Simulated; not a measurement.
# SeO2 (selenium dioxide): levels of theory compared

Wanted: a comparison of 6 runs (HF/STO-3G, B2PLYP/STO-3G, B3LYP/STO-3G, PBE/STO-3G, SVWN5/STO-3G, UCCSD(T)/STO-3G) of SeO2 (selenium dioxide). 

The calculation is run with an electronic-structure code.

61 further runs of the same task are left out: 23 that didn't finish, 38 set aside as unsound or not needed.

## (1) Starting point

SeO2 has 3 atoms, charge 0, and is taken as a singlet. As SMILES, `O=[Se]=O`. The Se2–O1 distance was set to 3.135 Å, away from the relaxed value. At this shape a bond of the SMILES string is far longer than usual.

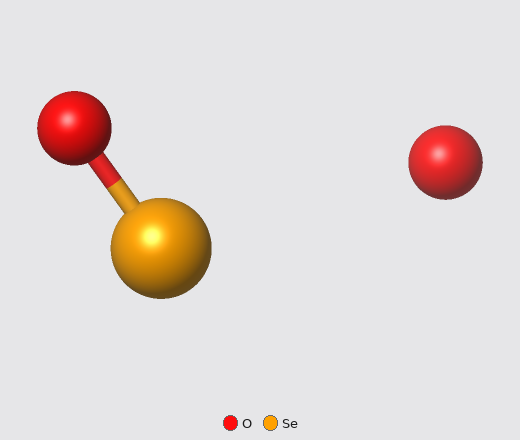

The structure, seen from a chosen angle (oxygen red, selenium orange).

## (2) A single-point energy at HF/STO-3G (run 1)

molecule.yaml reads:

```yaml
crystal:
  periodic: [false, false, false]
  atoms:
    - symbol: O
      position_ang: [1.437508, -2.389676, 0.473975]
    - symbol: Se
      position_ang: [-0.535420, -0.070350, -0.271180]
    - symbol: O
      position_ang: [0.084370, 1.300380, 0.169780]
basis:
  gaussian: {orbitals: STO-3G}
hamiltonian: {xc: hf}
accuracy: high
```

Command:

```sh
$ dft run molecule.yaml --threads 1 --pin off --max-ram 2610MiB --events-out events.jsonl --progress --plain --runs-dir runs
```

What it wrote:

```text
Warning: RAYON_NUM_THREADS=1 ignored (pool sized by the plan → 1); use --threads N
Functional definition: HF
  name "HF"
  exchange = exact_x
  correlation = 0
383 factors; integrals over basis functions are off by at most 3.0e-8 eV
mean field evaluation 1: about -68556.0868 eV, gradient 2.3e1 eV
mean field evaluation 2: about -68556.1311 eV, gradient 2.3e1 eV
mean field evaluation 4: about -68511.2993 eV, gradient 1.1e2 eV
mean field evaluation 8: about -68595.9247 eV, gradient 1.7e1 eV
mean field evaluation 16: about -68597.8048 eV, gradient 1.1e-8 eV
mean field evaluation 32: about -68597.7472 eV, gradient 6.5e-2 eV
mean field evaluation 64: about -68597.6913 eV, gradient 1.6e-1 eV
mean field evaluation 96: about -68597.7111 eV, gradient 1.3e0 eV
mean field evaluation 128: about -68597.6866 eV, gradient 9.1e-1 eV
mean field evaluation 160: about -68597.7959 eV, gradient 1.5e-1 eV
mean field evaluation 192: about -68580.5308 eV, gradient 4.9e0 eV
mean field evaluation 224: about -68597.5052 eV, gradient 4.2e0 eV
mean field -68597.80475022 eV, -2520.9228273084 hartree, gradient 6.4e-8 eV, S^2 0.000000; 6 other end points of the search recorded, 0 dependent functions left out
reference -68597.80475022 eV, -2520.9228273084 hartree; 25, 25 occupied and 3, 3 virtual orbitals, 383 factors
Total energy: -68597.80475022 eV, -2520.9228273084 hartree
```

It took 0.58 s on 1 thread of Arm Neoverse V1, shared host.

## (3) A single-point energy at B2PLYP/STO-3G (run 2)

run.yaml reads:

```yaml
crystal:
  periodic: [false, false, false]
  atoms:
    - {symbol: O, position_ang: [1.437508, -2.389676, 0.473975]}
    - {symbol: Se, position_ang: [-0.535420, -0.070350, -0.271180]}
    - {symbol: O, position_ang: [0.084370, 1.300380, 0.169780]}
basis:
  gaussian:
    orbitals: STO-3G
hamiltonian:
  xc: {name: B2PLYP}
accuracy: high
correlation:
  frozen_orbitals: {O: 1, Se: 9}
```

Command:

```sh
$ dft run run.yaml --threads 1 --pin off --max-ram 2610MiB --events-out events.jsonl --progress --plain --runs-dir runs
```

What it wrote:

```text
Warning: RAYON_NUM_THREADS=1 ignored (pool sized by the plan → 1); use --threads N
Functional definition: B2PLYP
  name "B2PLYP"
  parameter a = 0.53
  parameter c = 0.27
  exchange = (1 - a)*b88_x + a*exact_x
  correlation = (1 - c)*lyp_c + c*(mp2_os + mp2_ss)
383 factors; integrals over basis functions are off by at most 3.0e-8 eV
mean field evaluation 1: about -68595.6639 eV, gradient 2.7e1 eV
mean field evaluation 2: about -68595.6756 eV, gradient 2.7e1 eV
mean field evaluation 4: about -68516.6213 eV, gradient 1.2e2 eV
mean field evaluation 8: about -68631.6787 eV, gradient 1.0e1 eV
mean field evaluation 16: about -68635.9978 eV, gradient 1.5e-7 eV
mean field evaluation 32: about -68636.0037 eV, gradient 6.8e-2 eV
mean field evaluation 64: about -68634.6667 eV, gradient 1.6e1 eV
mean field evaluation 96: about -68631.9429 eV, gradient 1.3e1 eV
mean field evaluation 128: about -68636.0172 eV, gradient 2.7e-1 eV
mean field -68635.99776568 eV, -2522.3263947385 hartree, gradient 1.6e-8 eV, S^2 0.000000; 9 other end points of the search recorded, 0 dependent functions left out; unrestricted orbitals would lower it
11 core orbitals not correlated: weight in the atoms' cores, before any rotation towards them, 1.000 or more for the frozen orbitals, at most 0.000 for the correlated occupied ones
reference -68635.99778015 eV, -2522.3263952702 hartree; 14, 14 occupied and 3, 3 virtual orbitals, 383 factors
second order -4.36114500 eV of doubles, -0.00000000 eV of singles
Total energy: -68637.17528930 eV, -2522.3696679333 hartree
```

Wall time 8.7 s (1 thread of Arm Neoverse V1, shared host); peak memory 0.1 GiB.

Runs 3 to 5 aren't shown in full; the table further down has their settings and results.

## (4) The energy at UCCSD(T)/STO-3G (run 6)

input.yaml reads:

```yaml
basis:
  gaussian:
    orbitals: STO-3G
crystal:
  periodic: [false, false, false]
  atoms:
    - {symbol: O, position_ang: [1.437508, -2.389676, 0.473975]}
    - {symbol: Se, position_ang: [-0.535420, -0.070350, -0.271180]}
    - {symbol: O, position_ang: [0.084370, 1.300380, 0.169780]}
magnetization:
  spin_polarized: true
correlation:
  method: ccsd_t
  frozen_orbitals: {O: 1, Se: 9}
accuracy: high
scf:
  omitted_lower_state_checks: [cluster_reference, increment]
```

Command:

```sh
$ dft run input.yaml --threads 1 --pin off --max-ram 2610MiB --events-out events.jsonl --progress --plain --runs-dir runs
```

What it wrote:

```text
Warning: RAYON_NUM_THREADS=1 ignored (pool sized by the plan → 1); use --threads N
[... 20 lines left out ...]
11 core orbitals not correlated: weight in the atoms' cores, before any rotation towards them, 1.000 or more for the frozen orbitals, at most 0.000 for the correlated occupied ones
[... 110 lines left out ...]
Total energy: -68605.75799857 eV, -2521.2151037945 hartree
Checks for a lower state left out: cluster_reference, increment
```

It took 4.2 s on 1 thread of Arm Neoverse V1, shared host.

## (5) The series

| run | level | frozen core orbitals | energy (Eh) | wall time |
| --- | --- | --- | --- | --- |
| 1 | HF/STO-3G | – | -2520.922827 | 0.58 s |
| 2 | B2PLYP/STO-3G | 11 | -2522.369668 | 8.7 s |
| 3 | B3LYP/STO-3G | – | -2522.837401 | 5.1 s |
| 4 | PBE/STO-3G | – | -2522.350033 | 6 s |
| 5 | SVWN5/STO-3G | – | -2518.189976 | 3 s |
| 6 | UCCSD(T)/STO-3G | 11 | -2521.215104 | 4.2 s |

## (6) Results

| quantity | value |
| --- | --- |
| run 6: total energy | -2521.21510 Eh |
| run 6: correlation energy (11 core orbitals frozen) | -80.7 mEh |
| run 6: (T) correction | -0.70 mEh |
| run 6: ⟨S²⟩ of the reference determinant | 2.000 |
| run 6: T1 diagnostic | 0.037 |

What this shows: Totals of different functionals can't be ranked against each other. In run 2 the log says that unrestricted orbitals would lower the reference, so the values rest on an unstable closed-shell determinant (other closed-shell runs at this shape may share the fault). In runs 1, 2, 3, 4, 5, 6 the basis is minimal, so the values are rough. Spin contamination of the reference: run 6 ⟨S²⟩ = 2.00. Where it is this large, the reference is a mixture of spin states, and values that rest on it are in doubt. All runs together took 28 s, the longest 8.7 s.
